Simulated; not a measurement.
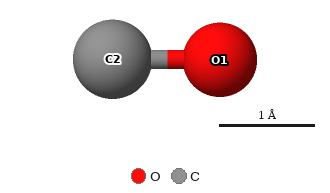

Fig. 1: The input geometry (ball-and-stick view, seen at a tilt; atoms are numbered from 1 in the order of the input).

# Run report: CO, single-point calculation

CO, computed with PBE/def2-SVP, RKS.

The geometry was optimised with wB97X-V/def2-SVP.

### The program's output
```
Functional definition: PBE
  name "PBE"
  parameter kappa = 0.804
  parameter beta = 0.06672455060314922
  exchange = pbe_x(kappa = kappa, mu = beta*pi^2/3)
  correlation = pbe_c(beta = beta)
301 factors; their error is unknown
mean field evaluation 1: about -3076.1587 eV, gradient 2.8e1 eV
mean field evaluation 2: about -3070.5194 eV, gradient 6.4e1 eV
mean field evaluation 4: about -3077.5935 eV, gradient 5.9e-1 eV
mean field evaluation 8: about -3077.5845 eV, gradient 1.1e-2 eV
mean field -3077.58446252 eV, -113.0991429359 hartree, gradient 4.5e-5 eV, S^2 0.000000; 0 other end points of the search recorded, 0 dependent functions left out
reference -3077.58447526 eV, -113.0991434042 hartree; 7, 7 occupied and 21, 21 virtual orbitals, 301 factors
Total energy: -3077.58447526 eV, -113.0991434042 hartree
```

This output came from the following input.

### Input file
```yaml
crystal:
  periodic: [false, false, false]
  atoms:
    - {symbol: O, position_ang: [-1.716492, -0.300522, 2.341082]}
    - {symbol: C, position_ang: [-1.044008, -0.245478, 1.434418]}
basis:
  gaussian: {orbitals: def2-SVP}
hamiltonian: {xc: {name: PBE}}
```

Launched with:
```bash
dft run in.yaml --threads 1 --pin off --max-ram 3480MiB --events-out events.jsonl --progress --plain --runs-dir runs
```

### Summary

- outcome: converged
- total energy: −113.099143 hartree
- basis functions: 28
- SCF solution under orbital rotations: stable
- hardware: 1 thread of Arm Neoverse V1, 24 GiB of memory available, shared host
- peak memory: 0.083 GiB
